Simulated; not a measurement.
# Run report: Si2NH7, molecular dynamics (part 1 of 3)

- system: Si2NH7
- method: RHF/def2-SVP

It belongs to a series of runs on one base structure; here: dynamics from the highest image of the converged band. Figures and captions count atoms from 1; the log counts them from 0 in places.

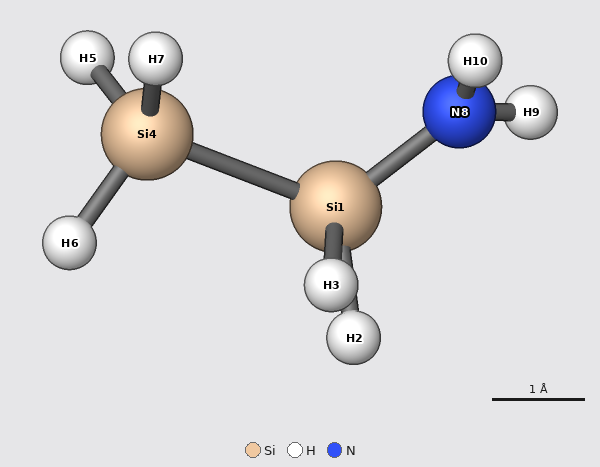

**Figure 1.** The input geometry (ball-and-stick view, seen at a tilt; atoms are numbered from 1 in the order of the input). Bond lengths as drawn: H–N 1.00 Å, H–Si 1.48 to 1.66 Å, N–Si 1.72 Å and Si–Si 2.34 Å.

Results in brief

```csv
quantity,value
outcome,finished
mean temperature over the second half,1665 K
trajectory,"200 steps, 100 fs"
ensemble,nve
temperature in the input,300.0 K
time step,0.5 fs
potential energy (last step),−17309.0508 eV
mean-field energy (last step),−17309.0508 eV
largest force (length of the vector) (last step),4.321 eV/Å
hardware,"1 thread of Arm Neoverse V2, 24 GiB of memory available, shared host"
wall time,3.5 min
peak memory,0.14 GiB
```

Notes

So short a trajectory is not equilibrated.

The input
```yaml
crystal:
  periodic: [false, false, false]
  atoms:
    - { symbol: Si, position_ang: [-0.621826, -0.185635, 0.405106] }
    - { symbol: H, position_ang: [0.663669, -0.012627, 1.240928] }
    - { symbol: H, position_ang: [0.952062, 0.330269, 0.255859] }
    - { symbol: Si, position_ang: [-1.048041, 1.841143, -0.690714] }
    - { symbol: H, position_ang: [-2.509016, 2.093709, -0.755691] }
    - { symbol: H, position_ang: [-0.41209, 2.912239, 0.115834] }
    - { symbol: H, position_ang: [-0.533693, 1.900966, -2.082351] }
    - { symbol: "N", position_ang: [-0.651697, -1.600879, -0.575175] }
    - { symbol: H, position_ang: [-0.91335, -2.489695, -0.199663] }
    - { symbol: H, position_ang: [-0.286816, -1.670391, -1.503531] }
basis:
  gaussian: { orbitals: def2-SVP }
hamiltonian:
  xc: hf
md:
  timestep: 0.5
  n_steps: 200
  ensemble: nve
  temperature: 300.0
  initial_velocities: maxwell_boltzmann
  seed: 2753
```

Run as:
```bash
dft run input.yaml --threads 1 --pin off --max-ram 2048MiB --backend cpu --events-out ev --progress --plain --runs-dir out
```

What the program printed
```
Engine: dft, aarch64-unknown-linux-gnu
Functional definition: HF
  exchange = exact_x
  correlation = 0
893 factors; integrals over basis functions are off by at most 3.4e-4 eV
mean field evaluation 1: about -17305.6571 eV, gradient 3.0e1 eV
mean field evaluation 2: about -17305.6822 eV, gradient 3.0e1 eV
mean field evaluation 4: about -17308.0607 eV, gradient 2.8e0 eV
mean field evaluation 8: about -17308.1007 eV, gradient 1.0e-1 eV
mean field -17308.10083016 eV, -636.0609736564 hartree, gradient 1.9e-5 eV, S^2 0.000000; 0 other end points of the search recorded, 0 dependent functions left out
the calculation of the forces begins
reference -17308.10083016 eV, -636.0609736564 hartree; 21, 21 occupied and 64, 64 virtual orbitals, 893 factors
md step     0: t =     0.00 fs  T =   300.0 K  F+E_penalty+E_count = -17308.10083016 eV  E_kin = 0.310224 eV  conserved = -17307.79060617 eV  (32 SCF iters)
these checks for a lower state are left out or cut short: starts, cluster_reference, orbital_swaps, neighbouring_geometries, increment
893 factors; integrals over basis functions are off by at most 3.4e-4 eV
mean field evaluation 16: about -17308.0897 eV, gradient 7.7e-5 eV
mean field -17308.08973357 eV, -636.0605658642 hartree, gradient 1.7e-5 eV, S^2 0.000000; 0 other end points of the search recorded, 0 dependent functions left out
the calculation of the forces begins
reference -17308.08973357 eV, -636.0605658642 hartree; 21, 21 occupied and 64, 64 virtual orbitals, 893 factors
md step     1: t =     0.50 fs  T =   289.4 K  F+E_penalty+E_count = -17308.08973357 eV  E_kin = 0.299225 eV  conserved = -17307.79050865 eV  (32 SCF iters)
[... from here on the SCF iterations and repeated set-up lines of each step are left out, up to the last step ...]
md step     2: t =     1.00 fs  T =   259.7 K  F+E_penalty+E_count = -17308.05860462 eV  E_kin = 0.268513 eV  conserved = -17307.79009152 eV  (32 SCF iters)
md step     3: t =     1.50 fs  T =   217.5 K  F+E_penalty+E_count = -17308.01432503 eV  E_kin = 0.224870 eV  conserved = -17307.78945457 eV  (32 SCF iters)
md step     4: t =     2.00 fs  T =   172.5 K  F+E_penalty+E_count = -17307.96716272 eV  E_kin = 0.178405 eV  conserved = -17307.78875815 eV  (26 SCF iters)
md step     5: t =     2.50 fs  T =   135.4 K  F+E_penalty+E_count = -17307.92818505 eV  E_kin = 0.139988 eV  conserved = -17307.78819696 eV  (25 SCF iters)
md step     6: t =     3.00 fs  T =   114.4 K  F+E_penalty+E_count = -17307.90622097 eV  E_kin = 0.118279 eV  conserved = -17307.78794165 eV  (25 SCF iters)
md step     7: t =     3.50 fs  T =   113.3 K  F+E_penalty+E_count = -17307.90526556 eV  E_kin = 0.117200 eV  conserved = -17307.78806602 eV  (25 SCF iters)
md step     8: t =     4.00 fs  T =   130.5 K  F+E_penalty+E_count = -17307.92342356 eV  E_kin = 0.134927 eV  conserved = -17307.78849624 eV  (25 SCF iters)
md step     9: t =     4.50 fs  T =   159.6 K  F+E_penalty+E_count = -17307.95407732 eV  E_kin = 0.165042 eV  conserved = -17307.78903496 eV  (26 SCF iters)
md step    10: t =     5.00 fs  T =   192.8 K  F+E_penalty+E_count = -17307.98887982 eV  E_kin = 0.199420 eV  conserved = -17307.78945954 eV  (32 SCF iters)
md step    11: t =     5.50 fs  T =   223.8 K  F+E_penalty+E_count = -17308.02109811 eV  E_kin = 0.231456 eV  conserved = -17307.78964166 eV  (32 SCF iters)
md step    12: t =     6.00 fs  T =   249.5 K  F+E_penalty+E_count = -17308.04756404 eV  E_kin = 0.257962 eV  conserved = -17307.78960212 eV  (32 SCF iters)
md step    13: t =     6.50 fs  T =   269.8 K  F+E_penalty+E_count = -17308.06841624 eV  E_kin = 0.278953 eV  conserved = -17307.78946365 eV  (31 SCF iters)
md step    14: t =     7.00 fs  T =   286.3 K  F+E_penalty+E_count = -17308.08536114 eV  E_kin = 0.296029 eV  conserved = -17307.78933208 eV  (32 SCF iters)
md step    15: t =     7.50 fs  T =   300.7 K  F+E_penalty+E_count = -17308.10016737 eV  E_kin = 0.310954 eV  conserved = -17307.78921319 eV  (31 SCF iters)
md step    16: t =     8.00 fs  T =   314.8 K  F+E_penalty+E_count = -17308.11458313 eV  E_kin = 0.325545 eV  conserved = -17307.78903798 eV  (31 SCF iters)
md step    17: t =     8.50 fs  T =   331.3 K  F+E_penalty+E_count = -17308.13135663 eV  E_kin = 0.342607 eV  conserved = -17307.78874962 eV  (30 SCF iters)
md step    18: t =     9.00 fs  T =   354.6 K  F+E_penalty+E_count = -17308.15509450 eV  E_kin = 0.366729 eV  conserved = -17307.78836540 eV  (31 SCF iters)
md step    19: t =     9.50 fs  T =   390.7 K  F+E_penalty+E_count = -17308.19201026 eV  E_kin = 0.404036 eV  conserved = -17307.78797471 eV  (31 SCF iters)
md step    20: t =    10.00 fs  T =   445.7 K  F+E_penalty+E_count = -17308.24855965 eV  E_kin = 0.460864 eV  conserved = -17307.78769551 eV  (30 SCF iters)
md step    21: t =    10.50 fs  T =   524.1 K  F+E_penalty+E_count = -17308.32960592 eV  E_kin = 0.541978 eV  conserved = -17307.78762770 eV  (33 SCF iters)
md step    22: t =    11.00 fs  T =   627.6 K  F+E_penalty+E_count = -17308.43683047 eV  E_kin = 0.649005 eV  conserved = -17307.78782541 eV  (30 SCF iters)
md step    23: t =    11.50 fs  T =   753.9 K  F+E_penalty+E_count = -17308.56785294 eV  E_kin = 0.779566 eV  conserved = -17307.78828645 eV  (30 SCF iters)
md step    24: t =    12.00 fs  T =   896.7 K  F+E_penalty+E_count = -17308.71625200 eV  E_kin = 0.927299 eV  conserved = -17307.78895264 eV  (30 SCF iters)
md step    25: t =    12.50 fs  T =  1047.1 K  F+E_penalty+E_count = -17308.87248788 eV  E_kin = 1.082770 eV  conserved = -17307.78971740 eV  (30 SCF iters)
md step    26: t =    13.00 fs  T =  1194.4 K  F+E_penalty+E_count = -17309.02558122 eV  E_kin = 1.235134 eV  conserved = -17307.79044716 eV  (31 SCF iters)
md step    27: t =    13.50 fs  T =  1328.9 K  F+E_penalty+E_count = -17309.16519491 eV  E_kin = 1.374176 eV  conserved = -17307.79101903 eV  (31 SCF iters)
md step    28: t =    14.00 fs  T =  1443.0 K  F+E_penalty+E_count = -17309.28351034 eV  E_kin = 1.492144 eV  conserved = -17307.79136656 eV  (31 SCF iters)
md step    29: t =    14.50 fs  T =  1532.5 K  F+E_penalty+E_count = -17309.37619602 eV  E_kin = 1.584690 eV  conserved = -17307.79150643 eV  (31 SCF iters)
md step    30: t =    15.00 fs  T =  1596.2 K  F+E_penalty+E_count = -17309.44214139 eV  E_kin = 1.650641 eV  conserved = -17307.79150011 eV  (31 SCF iters)
md step    31: t =    15.50 fs  T =  1635.4 K  F+E_penalty+E_count = -17309.48251475 eV  E_kin = 1.691135 eV  conserved = -17307.79138024 eV  (32 SCF iters)
md step    32: t =    16.00 fs  T =  1652.8 K  F+E_penalty+E_count = -17309.50023317 eV  E_kin = 1.709116 eV  conserved = -17307.79111712 eV  (31 SCF iters)
md step    33: t =    16.50 fs  T =  1653.3 K  F+E_penalty+E_count = -17309.50031834 eV  E_kin = 1.709640 eV  conserved = -17307.79067813 eV  (31 SCF iters)
md step    34: t =    17.00 fs  T =  1644.1 K  F+E_penalty+E_count = -17309.49028883 eV  E_kin = 1.700169 eV  conserved = -17307.79012019 eV  (31 SCF iters)
md step    35: t =    17.50 fs  T =  1634.0 K  F+E_penalty+E_count = -17309.47928667 eV  E_kin = 1.689682 eV  conserved = -17307.78960449 eV  (31 SCF iters)
md step    36: t =    18.00 fs  T =  1630.8 K  F+E_penalty+E_count = -17309.47571758 eV  E_kin = 1.686411 eV  conserved = -17307.78930618 eV  (30 SCF iters)
md step    37: t =    18.50 fs  T =  1639.5 K  F+E_penalty+E_count = -17309.48464012 eV  E_kin = 1.695330 eV  conserved = -17307.78931052 eV  (31 SCF iters)
md step    38: t =    19.00 fs  T =  1660.3 K  F+E_penalty+E_count = -17309.50643976 eV  E_kin = 1.716866 eV  conserved = -17307.78957339 eV  (31 SCF iters)
md step    39: t =    19.50 fs  T =  1689.8 K  F+E_penalty+E_count = -17309.53739404 eV  E_kin = 1.747427 eV  conserved = -17307.78996670 eV  (30 SCF iters)
md step    40: t =    20.00 fs  T =  1722.5 K  F+E_penalty+E_count = -17309.57154190 eV  E_kin = 1.781190 eV  conserved = -17307.79035163 eV  (30 SCF iters)
md step    41: t =    20.50 fs  T =  1752.5 K  F+E_penalty+E_count = -17309.60281065 eV  E_kin = 1.812183 eV  conserved = -17307.79062780 eV  (30 SCF iters)
md step    42: t =    21.00 fs  T =  1775.4 K  F+E_penalty+E_count = -17309.62667235 eV  E_kin = 1.835936 eV  conserved = -17307.79073606 eV  (30 SCF iters)
md step    43: t =    21.50 fs  T =  1789.5 K  F+E_penalty+E_count = -17309.64118349 eV  E_kin = 1.850534 eV  conserved = -17307.79064987 eV  (32 SCF iters)
md step    44: t =    22.00 fs  T =  1795.9 K  F+E_penalty+E_count = -17309.64748902 eV  E_kin = 1.857114 eV  conserved = -17307.79037470 eV  (31 SCF iters)
md step    45: t =    22.50 fs  T =  1798.5 K  F+E_penalty+E_count = -17309.64971980 eV  E_kin = 1.859746 eV  conserved = -17307.78997410 eV  (31 SCF iters)
md step    46: t =    23.00 fs  T =  1802.9 K  F+E_penalty+E_count = -17309.65394595 eV  E_kin = 1.864364 eV  conserved = -17307.78958160 eV  (32 SCF iters)
md step    47: t =    23.50 fs  T =  1814.9 K  F+E_penalty+E_count = -17309.66607968 eV  E_kin = 1.876725 eV  conserved = -17307.78935486 eV  (31 SCF iters)
md step    48: t =    24.00 fs  T =  1837.4 K  F+E_penalty+E_count = -17309.68944353 eV  E_kin = 1.900058 eV  conserved = -17307.78938548 eV  (31 SCF iters)
md step    49: t =    24.50 fs  T =  1870.0 K  F+E_penalty+E_count = -17309.72338319 eV  E_kin = 1.933751 eV  conserved = -17307.78963192 eV  (31 SCF iters)
md step    50: t =    25.00 fs  T =  1908.9 K  F+E_penalty+E_count = -17309.76387743 eV  E_kin = 1.973924 eV  conserved = -17307.78995294 eV  (31 SCF iters)
md step    51: t =    25.50 fs  T =  1949.0 K  F+E_penalty+E_count = -17309.80565997 eV  E_kin = 2.015448 eV  conserved = -17307.79021153 eV  (31 SCF iters)
md step    52: t =    26.00 fs  T =  1986.3 K  F+E_penalty+E_count = -17309.84434146 eV  E_kin = 2.053988 eV  conserved = -17307.79035331 eV  (30 SCF iters)
md step    53: t =    26.50 fs  T =  2018.1 K  F+E_penalty+E_count = -17309.87732830 eV  E_kin = 2.086918 eV  conserved = -17307.79041021 eV  (30 SCF iters)
md step    54: t =    27.00 fs  T =  2043.3 K  F+E_penalty+E_count = -17309.90342139 eV  E_kin = 2.112969 eV  conserved = -17307.79045251 eV  (30 SCF iters)
md step    55: t =    27.50 fs  T =  2061.0 K  F+E_penalty+E_count = -17309.92178288 eV  E_kin = 2.131244 eV  conserved = -17307.79053934 eV  (31 SCF iters)
md step    56: t =    28.00 fs  T =  2069.8 K  F+E_penalty+E_count = -17309.93105753 eV  E_kin = 2.140372 eV  conserved = -17307.79068538 eV  (30 SCF iters)
md step    57: t =    28.50 fs  T =  2067.8 K  F+E_penalty+E_count = -17309.92913799 eV  E_kin = 2.138281 eV  conserved = -17307.79085655 eV  (31 SCF iters)
md step    58: t =    29.00 fs  T =  2052.7 K  F+E_penalty+E_count = -17309.91368635 eV  E_kin = 2.122706 eV  conserved = -17307.79098012 eV  (30 SCF iters)
md step    59: t =    29.50 fs  T =  2023.4 K  F+E_penalty+E_count = -17309.88328190 eV  E_kin = 2.092325 eV  conserved = -17307.79095725 eV  (29 SCF iters)
md step    60: t =    30.00 fs  T =  1980.7 K  F+E_penalty+E_count = -17309.83890808 eV  E_kin = 2.048207 eV  conserved = -17307.79070094 eV  (30 SCF iters)
md step    61: t =    30.50 fs  T =  1929.3 K  F+E_penalty+E_count = -17309.78521415 eV  E_kin = 1.995028 eV  conserved = -17307.79018575 eV  (29 SCF iters)
md step    62: t =    31.00 fs  T =  1877.3 K  F+E_penalty+E_count = -17309.73075944 eV  E_kin = 1.941255 eV  conserved = -17307.78950444 eV  (30 SCF iters)
md step    63: t =    31.50 fs  T =  1835.1 K  F+E_penalty+E_count = -17309.68647635 eV  E_kin = 1.897604 eV  conserved = -17307.78887186 eV  (30 SCF iters)
md step    64: t =    32.00 fs  T =  1812.1 K  F+E_penalty+E_count = -17309.66235346 eV  E_kin = 1.873810 eV  conserved = -17307.78854373 eV  (30 SCF iters)
md step    65: t =    32.50 fs  T =  1813.1 K  F+E_penalty+E_count = -17309.66361023 eV  E_kin = 1.874938 eV  conserved = -17307.78867272 eV  (31 SCF iters)
md step    66: t =    33.00 fs  T =  1836.7 K  F+E_penalty+E_count = -17309.68845973 eV  E_kin = 1.899250 eV  conserved = -17307.78920935 eV  (30 SCF iters)
md step    67: t =    33.50 fs  T =  1875.0 K  F+E_penalty+E_count = -17309.72886429 eV  E_kin = 1.938929 eV  conserved = -17307.78993506 eV  (30 SCF iters)
md step    68: t =    34.00 fs  T =  1917.8 K  F+E_penalty+E_count = -17309.77379753 eV  E_kin = 1.983202 eV  conserved = -17307.79059547 eV  (29 SCF iters)
md step    69: t =    34.50 fs  T =  1955.4 K  F+E_penalty+E_count = -17309.81306090 eV  E_kin = 2.022031 eV  conserved = -17307.79102945 eV  (29 SCF iters)
md step    70: t =    35.00 fs  T =  1981.0 K  F+E_penalty+E_count = -17309.83976795 eV  E_kin = 2.048559 eV  conserved = -17307.79120925 eV  (30 SCF iters)
md step    71: t =    35.50 fs  T =  1991.8 K  F+E_penalty+E_count = -17309.85084067 eV  E_kin = 2.059636 eV  conserved = -17307.79120439 eV  (29 SCF iters)
md step    72: t =    36.00 fs  T =  1987.2 K  F+E_penalty+E_count = -17309.84603384 eV  E_kin = 2.054922 eV  conserved = -17307.79111214 eV  (29 SCF iters)
md step    73: t =    36.50 fs  T =  1968.4 K  F+E_penalty+E_count = -17309.82648007 eV  E_kin = 2.035473 eV  conserved = -17307.79100743 eV  (30 SCF iters)
md step    74: t =    37.00 fs  T =  1936.6 K  F+E_penalty+E_count = -17309.79352896 eV  E_kin = 2.002603 eV  conserved = -17307.79092638 eV  (29 SCF iters)
md step    75: t =    37.50 fs  T =  1892.8 K  F+E_penalty+E_count = -17309.74819330 eV  E_kin = 1.957330 eV  conserved = -17307.79086376 eV  (29 SCF iters)
md step    76: t =    38.00 fs  T =  1837.8 K  F+E_penalty+E_count = -17309.69120489 eV  E_kin = 1.900416 eV  conserved = -17307.79078847 eV  (29 SCF iters)
md step    77: t =    38.50 fs  T =  1772.4 K  F+E_penalty+E_count = -17309.62350444 eV  E_kin = 1.832850 eV  conserved = -17307.79065410 eV  (30 SCF iters)
md step    78: t =    39.00 fs  T =  1698.6 K  F+E_penalty+E_count = -17309.54694735 eV  E_kin = 1.756524 eV  conserved = -17307.79042338 eV  (31 SCF iters)
md step    79: t =    39.50 fs  T =  1619.6 K  F+E_penalty+E_count = -17309.46485456 eV  E_kin = 1.674757 eV  conserved = -17307.79009778 eV  (30 SCF iters)
md step    80: t =    40.00 fs  T =  1539.7 K  F+E_penalty+E_count = -17309.38195167 eV  E_kin = 1.592215 eV  conserved = -17307.78973707 eV  (30 SCF iters)
md step    81: t =    40.50 fs  T =  1464.1 K  F+E_penalty+E_count = -17309.30343106 eV  E_kin = 1.513990 eV  conserved = -17307.78944091 eV  (30 SCF iters)
md step    82: t =    41.00 fs  T =  1396.6 K  F+E_penalty+E_count = -17309.23346663 eV  E_kin = 1.444184 eV  conserved = -17307.78928240 eV  (30 SCF iters)
md step    83: t =    41.50 fs  T =  1339.2 K  F+E_penalty+E_count = -17309.17413276 eV  E_kin = 1.384879 eV  conserved = -17307.78925397 eV  (31 SCF iters)
md step    84: t =    42.00 fs  T =  1292.2 K  F+E_penalty+E_count = -17309.12554410 eV  E_kin = 1.336273 eV  conserved = -17307.78927089 eV  (30 SCF iters)
md step    85: t =    42.50 fs  T =  1255.1 K  F+E_penalty+E_count = -17309.08711773 eV  E_kin = 1.297873 eV  conserved = -17307.78924453 eV  (30 SCF iters)
md step    86: t =    43.00 fs  T =  1227.9 K  F+E_penalty+E_count = -17309.05892462 eV  E_kin = 1.269776 eV  conserved = -17307.78914844 eV  (31 SCF iters)
md step    87: t =    43.50 fs  T =  1211.8 K  F+E_penalty+E_count = -17309.04213933 eV  E_kin = 1.253113 eV  conserved = -17307.78902659 eV  (30 SCF iters)
md step    88: t =    44.00 fs  T =  1208.3 K  F+E_penalty+E_count = -17309.03843940 eV  E_kin = 1.249493 eV  conserved = -17307.78894677 eV  (30 SCF iters)
md step    89: t =    44.50 fs  T =  1218.5 K  F+E_penalty+E_count = -17309.04901603 eV  E_kin = 1.260073 eV  conserved = -17307.78894275 eV  (30 SCF iters)
md step    90: t =    45.00 fs  T =  1242.7 K  F+E_penalty+E_count = -17309.07401850 eV  E_kin = 1.285022 eV  conserved = -17307.78899698 eV  (31 SCF iters)
md step    91: t =    45.50 fs  T =  1280.1 K  F+E_penalty+E_count = -17309.11276560 eV  E_kin = 1.323708 eV  conserved = -17307.78905792 eV  (31 SCF iters)
md step    92: t =    46.00 fs  T =  1330.1 K  F+E_penalty+E_count = -17309.16446749 eV  E_kin = 1.375386 eV  conserved = -17307.78908166 eV  (30 SCF iters)
md step    93: t =    46.50 fs  T =  1392.3 K  F+E_penalty+E_count = -17309.22885273 eV  E_kin = 1.439783 eV  conserved = -17307.78906998 eV  (30 SCF iters)
md step    94: t =    47.00 fs  T =  1467.1 K  F+E_penalty+E_count = -17309.30616183 eV  E_kin = 1.517086 eV  conserved = -17307.78907596 eV  (30 SCF iters)
md step    95: t =    47.50 fs  T =  1554.2 K  F+E_penalty+E_count = -17309.39638454 eV  E_kin = 1.607204 eV  conserved = -17307.78918030 eV  (30 SCF iters)
md step    96: t =    48.00 fs  T =  1652.3 K  F+E_penalty+E_count = -17309.49809397 eV  E_kin = 1.708649 eV  conserved = -17307.78944489 eV  (30 SCF iters)
md step    97: t =    48.50 fs  T =  1757.7 K  F+E_penalty+E_count = -17309.60752521 eV  E_kin = 1.817647 eV  conserved = -17307.78987832 eV  (30 SCF iters)
md step    98: t =    49.00 fs  T =  1864.4 K  F+E_penalty+E_count = -17309.71840346 eV  E_kin = 1.927972 eV  conserved = -17307.79043142 eV  (30 SCF iters)
md step    99: t =    49.50 fs  T =  1964.6 K  F+E_penalty+E_count = -17309.82261237 eV  E_kin = 2.031596 eV  conserved = -17307.79101633 eV  (30 SCF iters)
md step   100: t =    50.00 fs  T =  2050.1 K  F+E_penalty+E_count = -17309.91147122 eV  E_kin = 2.119942 eV  conserved = -17307.79152889 eV  (30 SCF iters)
md step   101: t =    50.50 fs  T =  2113.4 K  F+E_penalty+E_count = -17309.97731780 eV  E_kin = 2.185448 eV  conserved = -17307.79187001 eV  (31 SCF iters)
md step   102: t =    51.00 fs  T =  2149.8 K  F+E_penalty+E_count = -17310.01505331 eV  E_kin = 2.223078 eV  conserved = -17307.79197496 eV  (30 SCF iters)
md step   103: t =    51.50 fs  T =  2157.8 K  F+E_penalty+E_count = -17310.02317656 eV  E_kin = 2.231333 eV  conserved = -17307.79184354 eV  (30 SCF iters)
md step   104: t =    52.00 fs  T =  2139.4 K  F+E_penalty+E_count = -17310.00386030 eV  E_kin = 2.212322 eV  conserved = -17307.79153825 eV  (30 SCF iters)
```
